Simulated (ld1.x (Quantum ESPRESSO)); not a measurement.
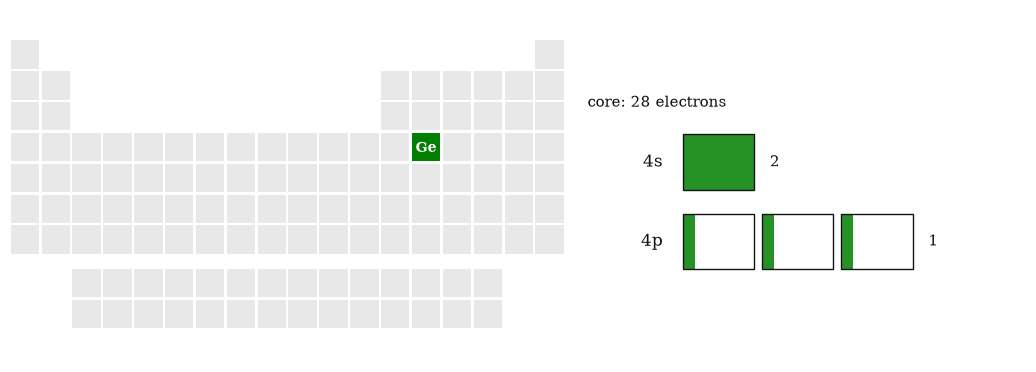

Left, the place of germanium in the periodic table; right, the valence shells of the reference configuration: a box for each of the 2l + 1 orbitals, shaded by the share of the shell that is filled, with the electron count at the right.

## Ge: pseudopotential generation (part 1 of 2)

Germanium (Ge, Z = 32), core [Ar] 3d10, reference valence 4s2 4p1 (an ion of charge +1), valence charge 4. Computed at this level: ultrasoft potential, revPBE, scalar-relativistic, made with ld1.x (Quantum ESPRESSO) 7.5.

Input file:
```
 &input
   title='Ge', zed=32., rel=1, dft='REVPBE', iswitch=3,
   config='[Ar] 3d10 4s2 4p1 4d-2',
   nld=3, rlderiv=2.65, eminld=-3.0, emaxld=5.0, deld=0.02
 /
 &inputp
   pseudotype=3, tm=.true., lloc=-1, rcloc=2.42,
   nlcc=.true., new_core_ps=.true.,
   which_augfun='PSQ', rmatch_augfun=1.40,
   file_pseudopw='Ge.UPF', file_wfcaegen='ae.wfc', file_wfcncgen='nc.wfc', file_beta='beta', file_chi='chi', file_wfcusgen='us.wfc'
 /
5
4S  1  0   2.00   0.00  1.55  1.85  0.0
4S  1  0   0.00   0.20  1.55  1.85  0.0
4P  2  1   1.00   0.00  1.85  2.05  0.0
4P  2  1   0.00   0.50  1.85  2.05  0.0
4D  3  2  -2.00   0.40  1.60  1.75  0.0
 &test
   configts(1)='4s2 4p1'
 /
```

Input of the test run:
```
 &input
   title='Ge', zed=32., rel=1, dft='REVPBE', iswitch=2,
   config='[Ar] 3d10 4s2 4p1 4d-2'
 /
 &test
   file_pseudo='Ge.UPF', nconf=8,
   configts(1)='4s2 4p1',
   configts(2)='4s2 4p2',
   configts(3)='4s2 4p0',
   configts(4)='4s1 4p0',
   configts(5)='4s1 4p3',
   configts(6)='4s2 4p1.5',
   configts(7)='4s2 4p2.3',
   configts(8)='4s1 4p2'
 /
```

Run as:
```bash
ld1.x < Ge.in > Ge.out
```

Output:
```
     Program LD1 v.7.5

     !!!!!!!!!!!!!!!!!!! WARNING !!!!!!!!!!!!!!!!!!!!!!!
     Message from routine ld1_readin:
     US requires at least two energies per channel 4D
     !!!!!!!!!!!!!!!!!!!!!!!!!!!!!!!!!!!!!!!!!!!!!!!!!!!
     --------------------------- All-electron run ----------------------------

     Ge
     scalar relativistic calculation

     atomic number is 32.00
     dft =REVPBE   lsd =0 sic =0 latt =0  beta=0.20 tr2=1.0E-14
     Exchange-correlation= REVPBE
                           (   1   4   4   4   0   0   0)
     mesh =1207 r(mesh) = 100.41023 a.u. xmin = -7.00 dx = 0.01250
     1 Ry =  13.60569312 eV, c = 137.03599908

     n l     nl                  e(Ry)          e(Ha)          e(eV)
     1 0     1S 1( 2.00)      -806.3555      -403.1778    -10971.0260
     2 0     2S 1( 2.00)      -101.4972       -50.7486     -1380.9399
     2 1     2P 1( 6.00)       -88.7598       -44.3799     -1207.6391
     3 0     3S 1( 2.00)       -13.0514        -6.5257      -177.5729
     3 1     3P 1( 6.00)        -9.1609        -4.5804      -124.6399
     3 2     3D 1(10.00)        -2.8122        -1.4061       -38.2619
     4 0     4S 1( 2.00)        -1.4536        -0.7268       -19.7769
     4 1     4P 1( 1.00)        -0.8214        -0.4107       -11.1756

     final scf error:  5.6E-15 reached in  36 iterations

     Etot =   -4197.448524 Ry,   -2098.724262 Ha,  -57109.196512 eV

     Ekin =    4273.539531 Ry,    2136.769766 Ha,   58144.467412 eV
     Encl =  -10095.736074 Ry,   -5047.868037 Ha, -137359.486870 eV
     Eh   =    1783.639743 Ry,     891.819871 Ha,   24267.654979 eV
     Exc  =    -158.891724 Ry,     -79.445862 Ha,   -2161.832033 eV

     normalization and overlap integrals

     s(1S/1S) =  1.000000  <r> =   0.0470  <r2> =    0.0030  r(max) =   0.0309
     s(2S/2S) =  1.000000  <r> =   0.2100  <r2> =    0.0520  r(max) =   0.1754
     s(2P/2P) =  1.000000  <r> =   0.1837  <r2> =    0.0414  r(max) =   0.1418
     s(3S/3S) =  1.000000  <r> =   0.6241  <r2> =    0.4493  r(max) =   0.5402
     s(3P/3P) =  1.000000  <r> =   0.6469  <r2> =    0.4927  r(max) =   0.5402
     s(3D/3D) =  1.000000  <r> =   0.7346  <r2> =    0.6915  r(max) =   0.5012
     s(4S/4S) =  1.000000  <r> =   2.0316  <r2> =    4.7302  r(max) =   1.7062
     s(4P/4P) =  1.000000  <r> =   2.5592  <r2> =    7.6181  r(max) =   2.0839

     ------------------------ End of All-electron run ------------------------

     --------------------- Generating US pseudopotential ---------------------

      Generating local potential from pseudized AE potential:
      Matching radius rcloc =   2.4200

      Local pseudo, rcloc= 2.421 Estimated cut-off energy=     4.00 Ry

      Computing core charge for nlcc:

       r > 1.40 : true rho core
      Core charge pseudized with two Bessel functions
      Integrated core pseudo-charge :   8.54
      Wfc-us  4S rcutus= 1.839  Estimated cut-off energy=    13.45 Ry
      Wfc-us  4S rcutus= 1.839  Estimated cut-off energy=    16.76 Ry
      Wfc-us  4P rcutus= 2.032  Estimated cut-off energy=    18.02 Ry
      Wfc-us  4P rcutus= 2.032  Estimated cut-off energy=    20.65 Ry
      Wfc-us  4D rcutus= 1.749  Estimated cut-off energy=    33.65 Ry

     Q pseudized with Bessel functions
     Expected ecutrho=     199.3649 due to l1=  2   l2=  2

     ------------------- End of pseudopotential generation -------------------

     --------------------------- All-electron run ----------------------------

     Ge
     scalar relativistic calculation

     atomic number is 32.00
     dft =REVPBE   lsd =0 sic =0 latt =0  beta=0.20 tr2=1.0E-14
     Exchange-correlation= REVPBE
                           (   1   4   4   4   0   0   0)
     mesh =1207 r(mesh) = 100.41023 a.u. xmin = -7.00 dx = 0.01250
     1 Ry =  13.60569312 eV, c = 137.03599908

     n l     nl                  e(Ry)          e(Ha)          e(eV)
     1 0     1S 1( 2.00)      -806.3555      -403.1778    -10971.0260
     2 0     2S 1( 2.00)      -101.4972       -50.7486     -1380.9399
     2 1     2P 1( 6.00)       -88.7598       -44.3799     -1207.6391
     3 0     3S 1( 2.00)       -13.0514        -6.5257      -177.5729
     3 1     3P 1( 6.00)        -9.1609        -4.5804      -124.6399
     3 2     3D 1(10.00)        -2.8122        -1.4061       -38.2619
     4 0     4S 1( 2.00)        -1.4536        -0.7268       -19.7769
     4 1     4P 1( 1.00)        -0.8214        -0.4107       -11.1756

     final scf error:  5.6E-15 reached in  36 iterations

     Etot =   -4197.448524 Ry,   -2098.724262 Ha,  -57109.196512 eV

     Ekin =    4273.539531 Ry,    2136.769766 Ha,   58144.467412 eV
     Encl =  -10095.736074 Ry,   -5047.868037 Ha, -137359.486870 eV
     Eh   =    1783.639743 Ry,     891.819871 Ha,   24267.654979 eV
     Exc  =    -158.891724 Ry,     -79.445862 Ha,   -2161.832033 eV

     normalization and overlap integrals

     s(1S/1S) =  1.000000  <r> =   0.0470  <r2> =    0.0030  r(max) =   0.0309
     s(2S/2S) =  1.000000  <r> =   0.2100  <r2> =    0.0520  r(max) =   0.1754
     s(2P/2P) =  1.000000  <r> =   0.1837  <r2> =    0.0414  r(max) =   0.1418
     s(3S/3S) =  1.000000  <r> =   0.6241  <r2> =    0.4493  r(max) =   0.5402
     s(3P/3P) =  1.000000  <r> =   0.6469  <r2> =    0.4927  r(max) =   0.5402
     s(3D/3D) =  1.000000  <r> =   0.7346  <r2> =    0.6915  r(max) =   0.5012
     s(4S/4S) =  1.000000  <r> =   2.0316  <r2> =    4.7302  r(max) =   1.7062
     s(4P/4P) =  1.000000  <r> =   2.5592  <r2> =    7.6181  r(max) =   2.0839

     ------------------------ End of All-electron run ------------------------

     Computing logarithmic derivative in   2.65922
     Computing logarithmic derivative in   2.65922
     Computing the partial wave expansion
     R is outside the sphere for l=    0 j= 0.00
     R is outside the sphere for l=    0 j= 0.00
     R is outside the sphere for l=    1 j= 0.00
     R is outside the sphere for l=    1 j= 0.00
     R is outside the sphere for l=    2 j= 0.00

     ---------------------- Testing the pseudopotential ----------------------

     Ge
     scalar relativistic calculation

     atomic number is 32.00   valence charge is  4.00
     dft =REVPBE   lsd =0 sic =0 latt =0  beta=0.20 tr2=1.0E-14
     mesh =1207 r(mesh) = 100.41023 xmin = -7.00 dx = 0.01250

     n l     nl             e AE (Ry)        e PS (Ry)    De AE-PS (Ry)
     1 0     4S   1( 2.00)       -1.45358       -1.45358        0.00000
     2 1     4P   1( 1.00)       -0.82139       -0.82139        0.00000

     eps = 2.2E-16  iter =  3

     Etot =   -4197.448524 Ry,   -2098.724262 Ha,  -57109.196512 eV
     Etotps =   -21.336056 Ry,     -10.668028 Ha,    -290.291832 eV

     Ekin =       2.194890 Ry,       1.097445 Ha,      29.863000 eV
     Encl =     -11.584648 Ry,      -5.792324 Ha,    -157.617167 eV
     Ehrt =       3.690435 Ry,       1.845218 Ha,      50.210928 eV
     Ecxc =     -16.342197 Ry,      -8.171099 Ha,    -222.346923 eV
     (Ecc =     -14.217297 Ry,      -7.108648 Ha,    -193.436179 eV)
     Epseu=       0.705464 Ry,       0.352732 Ha,       9.598330 eV

     ---------------------- End of pseudopotential test ----------------------
```

Output of the test run (extracts):
```
     ---------------------- Testing the pseudopotential ----------------------

     Ge
     scalar relativistic calculation

     atomic number is 32.00   valence charge is  4.00
     dft =REVPBE   lsd =0 sic =0 latt =0  beta=0.20 tr2=1.0E-14
     mesh =1207 r(mesh) = 100.41023 xmin = -7.00 dx = 0.01250

     n l     nl             e AE (Ry)        e PS (Ry)    De AE-PS (Ry)
     1 0     4S   1( 2.00)       -1.45358       -1.45358        0.00000
     2 1     4P   1( 1.00)       -0.82139       -0.82139        0.00000

     eps = 2.2E-16  iter =  3

     Etot =   -4197.448524 Ry,   -2098.724262 Ha,  -57109.196512 eV
     Etotps =   -21.336056 Ry,     -10.668028 Ha,    -290.291832 eV

     Ekin =       2.194890 Ry,       1.097445 Ha,      29.863000 eV
     Encl =     -11.584648 Ry,      -5.792324 Ha,    -157.617167 eV
     Ehrt =       3.690435 Ry,       1.845218 Ha,      50.210928 eV
     Ecxc =     -16.342197 Ry,      -8.171099 Ha,    -222.346923 eV
     (Ecc =     -14.217297 Ry,      -7.108648 Ha,    -193.436179 eV)
     Epseu=       0.705464 Ry,       0.352732 Ha,       9.598330 eV

     ---------------------- End of pseudopotential test ----------------------

     ---------------------- Testing the pseudopotential ----------------------

     Ge
     scalar relativistic calculation

     atomic number is 32.00   valence charge is  4.00
     dft =REVPBE   lsd =0 sic =0 latt =0  beta=0.20 tr2=1.0E-14
     mesh =1207 r(mesh) = 100.41023 xmin = -7.00 dx = 0.01250

     n l     nl             e AE (Ry)        e PS (Ry)    De AE-PS (Ry)
     1 0     4S   1( 2.00)       -0.85751       -0.85610       -0.00142
     2 1     4P   1( 2.00)       -0.28304       -0.28261       -0.00043

     eps = 8.2E-16  iter = 11

     Etot =   -4197.991708 Ry,   -2098.995854 Ha,  -57116.586916 eV
     Etotps =   -21.878911 Ry,     -10.939455 Ha,    -297.677745 eV
     dEtot_ae =      -0.543185 Ry
     dEtot_ps =      -0.542855 Ry,   Delta E=      -0.000330 Ry

     Ekin =       2.650793 Ry,       1.325396 Ha,      36.065874 eV
     Encl =     -14.239550 Ry,      -7.119775 Ha,    -193.738941 eV
     Ehrt =       5.816127 Ry,       2.908064 Ha,      79.132444 eV
     Ecxc =     -16.791683 Ry,      -8.395841 Ha,    -228.462485 eV
     (Ecc =     -14.217297 Ry,      -7.108648 Ha,    -193.436179 eV)
     Epseu=       0.685401 Ry,       0.342701 Ha,       9.325362 eV

     ---------------------- End of pseudopotential test ----------------------

     ---------------------- Testing the pseudopotential ----------------------

     Ge
     scalar relativistic calculation

     atomic number is 32.00   valence charge is  4.00
     dft =REVPBE   lsd =0 sic =0 latt =0  beta=0.20 tr2=1.0E-14
     mesh =1207 r(mesh) = 100.41023 xmin = -7.00 dx = 0.01250

     n l     nl             e AE (Ry)        e PS (Ry)    De AE-PS (Ry)
     1 0     4S   1( 2.00)       -2.14018       -2.14674        0.00656  !
     2 1     4P   1( 0.00)       -1.44754       -1.45197        0.00443

     eps = 6.1E-15  iter =  7

     Etot =   -4196.320195 Ry,   -2098.160097 Ha,  -57093.844817 eV
     Etotps =   -20.205853 Ry,     -10.102927 Ha,    -274.914641 eV
     dEtot_ae =       1.128329 Ry
     dEtot_ps =       1.130203 Ry,   Delta E=      -0.001874 Ry

     Ekin =       1.386519 Ry,       0.693259 Ha,      18.864552 eV
     Encl =      -8.376269 Ry,      -4.188134 Ha,    -113.964942 eV
     Ehrt =       1.856282 Ry,       0.928141 Ha,      25.256005 eV
     Ecxc =     -15.794544 Ry,      -7.897272 Ha,    -214.895718 eV
     (Ecc =     -14.217297 Ry,      -7.108648 Ha,    -193.436179 eV)
     Epseu=       0.722158 Ry,       0.361079 Ha,       9.825463 eV

     ---------------------- End of pseudopotential test ----------------------

     ---------------------- Testing the pseudopotential ----------------------

     Ge
     scalar relativistic calculation

     atomic number is 32.00   valence charge is  4.00
     dft =REVPBE   lsd =0 sic =0 latt =0  beta=0.20 tr2=1.0E-14
     mesh =1207 r(mesh) = 100.41023 xmin = -7.00 dx = 0.01250

     n l     nl             e AE (Ry)        e PS (Ry)    De AE-PS (Ry)
     1 0     4S   1( 1.00)       -2.95656       -2.98337        0.02680  !
     2 1     4P   1( 0.00)       -2.19564       -2.21564        0.02001  !

     eps = 1.7E-15  iter =  6

     Etot =   -4193.776057 Ry,   -2096.888028 Ha,  -57059.230058 eV
     Etotps =   -17.645640 Ry,      -8.822820 Ha,    -240.081164 eV
     dEtot_ae =       3.672467 Ry
     dEtot_ps =       3.690416 Ry,   Delta E=      -0.017949 Ry

     Ekin =       0.800275 Ry,       0.400137 Ha,      10.888292 eV
     Encl =      -4.321777 Ry,      -2.160888 Ha,     -58.800768 eV
     Ehrt =       0.487923 Ry,       0.243962 Ha,       6.638534 eV
     Ecxc =     -15.021233 Ry,      -7.510617 Ha,    -204.374290 eV
     (Ecc =     -14.217297 Ry,      -7.108648 Ha,    -193.436179 eV)
     Epseu=       0.409172 Ry,       0.204586 Ha,       5.567067 eV

     ---------------------- End of pseudopotential test ----------------------

     ---------------------- Testing the pseudopotential ----------------------

     Ge
     scalar relativistic calculation

     atomic number is 32.00   valence charge is  4.00
     dft =REVPBE   lsd =0 sic =0 latt =0  beta=0.20 tr2=1.0E-14
     mesh =1207 r(mesh) = 100.41023 xmin = -7.00 dx = 0.01250

     n l     nl             e AE (Ry)        e PS (Ry)    De AE-PS (Ry)
     1 0     4S   1( 1.00)       -0.92713       -0.92793        0.00080
     2 1     4P   1( 3.00)       -0.33406       -0.33412        0.00006

     eps = 7.9E-15  iter =  8

     Etot =   -4197.407752 Ry,   -2098.703876 Ha,  -57108.641782 eV
     Etotps =   -21.295021 Ry,     -10.647511 Ha,    -289.733522 eV
     dEtot_ae =       0.040772 Ry
     dEtot_ps =       0.041035 Ry,   Delta E=      -0.000263 Ry

     Ekin =       3.077990 Ry,       1.538995 Ha,      41.878192 eV
     Encl =     -13.756201 Ry,      -6.878100 Ha,    -187.162646 eV
     Ehrt =       5.575381 Ry,       2.787691 Ha,      75.856929 eV
     Ecxc =     -16.646362 Ry,      -8.323181 Ha,    -226.485295 eV
     (Ecc =     -14.217297 Ry,      -7.108648 Ha,    -193.436179 eV)
     Epseu=       0.454170 Ry,       0.227085 Ha,       6.179298 eV

     ---------------------- End of pseudopotential test ----------------------
```

(Continued in part 2.) Outcome of the run: generated.

Time and hardware: the run behind this needed 1.2 s (wall time) on one thread (processor not recorded).
